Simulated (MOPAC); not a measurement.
**PM6-DH2X run of C6H4F2 (1,2-difluorobenzene)**

What is the vertical ionisation energy of C6H4F2 (1,2-difluorobenzene) at PM6-DH2X? 

Program for the calculation: MOPAC 23.2.5.

6 further runs of the same task are left out: 6 set aside as unsound or not needed.

## 1. The system as given

C6H4F2 has 12 atoms, charge 0, and is taken as a singlet. As SMILES, `Fc1ccccc1F`. The shape was relaxed beforehand at PM6-DH2X.

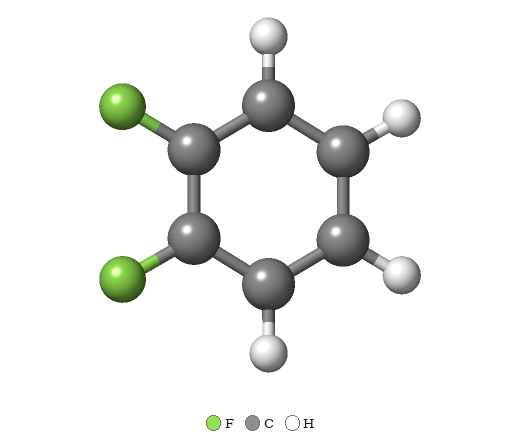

Viewed from a chosen angle; fluorine green, carbon grey, hydrogen white.

## 2. The harmonic vibrations at PM6-DH2X

Contents of run.mop:

```
PM6-DH2X THERMO(298,398,100) FORCE THREADS=1 AUX(PRECISION=6)

Fc1ccccc1F
F      0.549167 1    -1.268991 1     2.299822 1
C      0.282527 1    -0.628882 1     1.163278 1
C      0.969814 1     0.549227 1     0.863782 1
C      0.676006 1     1.208254 1    -0.335252 1
C     -0.285358 1     0.698814 1    -1.214741 1
C     -0.974788 1    -0.481675 1    -0.915714 1
C     -0.682172 1    -1.140537 1     0.280205 1
F     -1.328020 1    -2.265332 1     0.580600 1
H      1.719065 1     0.947331 1     1.548666 1
H      1.204182 1     2.129133 1    -0.583790 1
H     -0.502161 1     1.224873 1    -2.144776 1
H     -1.723769 1    -0.877841 1    -1.601885 1
```

On the command line:

```sh
$ mopac run.mop
```

run.out:

```text
MOPAC v23.2.5
PM6-DH2X CALCULATION RESULTS
[...]
           Empirical Formula: C6 H4 F2  =    12 atoms
      MOLECULAR POINT GROUP   :   C2v
[...]
 DIPOLE           X         Y         Z       TOTAL
 POINT-CHG.     2.808     1.618    -0.001     3.241
 HYBRID        -0.570    -0.328     0.000     0.658
 SUM            2.238     1.290    -0.000     2.583
          GRADIENT NORM =   0.15658
[...]
          ZERO POINT ENERGY      49.969 KCAL/MOL
[...]
 FREQUENCY           158.25         C  4 -- C  5         +24.1% (161.1%)      0.0%
[...]
 FREQUENCY           264.98         C  5 -- C  6         +20.2% (118.3%)      0.0%
[...]
 FREQUENCY          2744.30         C  4 -- H 10         +31.8% ( 57.1%)    100.0%
[...]
 FREQUENCY          2748.92         C  6 -- H 12         +30.9% ( 56.2%)    100.0%
[...]
 FREQUENCY          2752.87         C  3 -- H  9         +31.8% ( 57.0%)    100.0%
[...]
 FREQUENCY          2763.66         C  5 -- H 11         +30.7% ( 55.9%)    100.0%
[...]
   TEMP. (K)   PARTITION FUNCTION   H.O.F.    ENTHALPY  HEAT CAPACITY ENTROPY
                                   KCAL/MOL   CAL/MOLE    CAL/K/MOL  CAL/K/MOL
 298.00  VIB.     0.7211D+01                  2129.6539    17.5662    11.0724
         ROT.     0.1415D+06                   888.2803     2.9808    26.5496
         INT.     0.1021D+07                  3017.9342    20.5470    37.6221
         TRA.     0.1178D+28                  1480.4672     4.9680    40.1088
         TOT.                      -69.252    4498.4014    25.5150    77.7309
 298.00  VIB.     0.7211D+01                  2129.6539    17.5662    11.0724
         ROT.     0.1415D+06                   888.2803     2.9808    26.5496
[...]
           FORCE CONSTANT IN CARTESIAN COORDINATES (Millidynes/A)
    ATOM   CHEMICAL       X               Y               Z
   NUMBER   SYMBOL  FORCE CONSTANT  FORCE CONSTANT  FORCE CONSTANT
      1       F        7.714505        0.805056        0.282181
      2       C       11.883590       10.379804        1.898194
      3       C       10.041936        9.758916        2.138225
      4       C        9.960297        9.646738        2.219918
      5       C        9.469674       10.137362        2.219918
      6       C       10.026123        9.774729        2.138225
      7       C       10.838250       11.425144        1.898194
      8       F        2.564668        5.954893        0.282181
      9       H        1.662169        3.404998        0.365459
     10       H        1.704836        3.370852        0.366202
[...]
 * JOB ENDED NORMALLY *
[...]
```

Run time: 0.16 s. Hardware: 1 thread of Arm Neoverse V1, shared host.

## 3. The doublet cation: a single-point energy at PM6-DH2X

Contents of c6h4f2.mop:

```
PM6-DH2X CHARGE=1 UHF 1SCF DOUBLET DISP THREADS=1 AUX(PRECISION=6)


F      0.549167 +1    -1.268991 +1     2.299822 +1
C      0.282527 +1    -0.628882 +1     1.163278 +1
C      0.969814 +1     0.549227 +1     0.863782 +1
C      0.676006 +1     1.208254 +1    -0.335252 +1
C     -0.285358 +1     0.698814 +1    -1.214741 +1
C     -0.974788 +1    -0.481675 +1    -0.915714 +1
C     -0.682172 +1    -1.140537 +1     0.280205 +1
F     -1.328020 +1    -2.265332 +1     0.580600 +1
H      1.719065 +1     0.947331 +1     1.548666 +1
H      1.204182 +1     2.129133 +1    -0.583790 +1
H     -0.502161 +1     1.224873 +1    -2.144776 +1
H     -1.723769 +1    -0.877841 +1    -1.601885 +1
```

On the command line:

```sh
$ mopac c6h4f2.mop
```

c6h4f2.out:

```text
MOPAC v23.2.5
PM6-DH2X CALCULATION RESULTS
[...]
           Empirical Formula: C6 H4 F2  =    12 atoms
      MOLECULAR POINT GROUP   :   C2v
[...]
     SCF FIELD WAS ACHIEVED
[...]
                              SUM =        151.14750 KCAL/MOL = FINAL HEAT OF FORMATION
          TOTAL ENERGY            =      -1721.05556 EV
          ELECTRONIC ENERGY       =      -6018.14851 EV
          CORE-CORE REPULSION     =       4297.09294 EV
          COSMO AREA              =        134.25 SQUARE ANGSTROMS
          COSMO VOLUME            =        125.12 CUBIC ANGSTROMS
          IONIZATION POTENTIAL    =         16.054351 EV
          ALPHA SOMO LUMO (EV)    =        -16.054 -6.867
          BETA  SOMO LUMO (EV)    =        -16.317 -9.131
          NO. OF ALPHA ELECTRONS  =         21
          NO. OF BETA  ELECTRONS  =         20
          MOLECULAR WEIGHT        =        114.0944         POINT GROUP:  C2v
[...]
                             CARTESIAN COORDINATES
   1    F        0.549167000    -1.268991000     2.299822000
   2    C        0.282527000    -0.628882000     1.163278000
   3    C        0.969814000     0.549227000     0.863782000
   4    C        0.676006000     1.208254000    -0.335252000
   5    C       -0.285358000     0.698814000    -1.214741000
   6    C       -0.974788000    -0.481675000    -0.915714000
   7    C       -0.682172000    -1.140537000     0.280205000
   8    F       -1.328020000    -2.265332000     0.580600000
   9    H        1.719065000     0.947331000     1.548666000
  10    H        1.204182000     2.129133000    -0.583790000
  11    H       -0.502161000     1.224873000    -2.144776000
  12    H       -1.723769000    -0.877841000    -1.601885000
[...]
              NET ATOMIC CHARGES AND DIPOLE CONTRIBUTIONS
  ATOM NO.   TYPE          CHARGE      No. of ELECS.   s-Pop       p-Pop
    1          F          -0.005849        7.0058     1.97264     5.03321
    2          C           0.258730        3.7413     1.14234     2.59893
    3          C          -0.246789        4.2468     1.11975     3.12703
    4          C           0.045712        3.9543     1.13537     2.81891
    5          C           0.045759        3.9542     1.13537     2.81887
    6          C          -0.246825        4.2468     1.11973     3.12709
    7          C           0.258763        3.7412     1.14232     2.59891
    8          F          -0.005843        7.0058     1.97264     5.03320
    9          H           0.239539        0.7605     0.76046
   10          H           0.208648        0.7914     0.79135
   11          H           0.208641        0.7914     0.79136
   12          H           0.239516        0.7605     0.76048
 DIPOLE           X         Y         Z       TOTAL
 POINT-CHG.     0.916     4.258    -3.467     5.567
 HYBRID        -0.107    -0.500     0.407     0.654
 SUM            0.808     3.758    -3.060     4.913
[...]
                    (S**2)  =    0.815033
[...]
 * JOB ENDED NORMALLY *
[...]
```

Run time: 0.04 s. Hardware: 1 thread of Arm Neoverse V1, shared host.

## 4. Summary of results

At PM6-DH2X:

```
                                          quantity           value
                run 2, PM6-DH2X: heat of formation  -69.3 kcal/mol
       run 2, PM6-DH2X: lowest harmonic wavenumber        158 cm⁻¹
      run 2, PM6-DH2X: highest harmonic wavenumber       2764 cm⁻¹
                run 2, PM6-DH2X: zero-point energy    209.1 kJ/mol
                      doublet cation: total energy    -63.24763 Eh
        doublet cation: HOMO energy (over α and β)       -16.05 eV
        doublet cation: LUMO energy (over α and β)        -9.13 eV
                 doublet cation: dispersion energy    -3.98 kJ/mol
                 doublet cation: heat of formation  151.1 kcal/mol
                              doublet cation: ⟨S²⟩           0.815
vertical ionisation energy (to the doublet cation)        9.557 eV
```

In words: The vertical ionisation energy comes to 9.56 eV (220 kcal/mol). All 30 modes (run 2, PM6-DH2X) are real, so the shape is a minimum at this level.
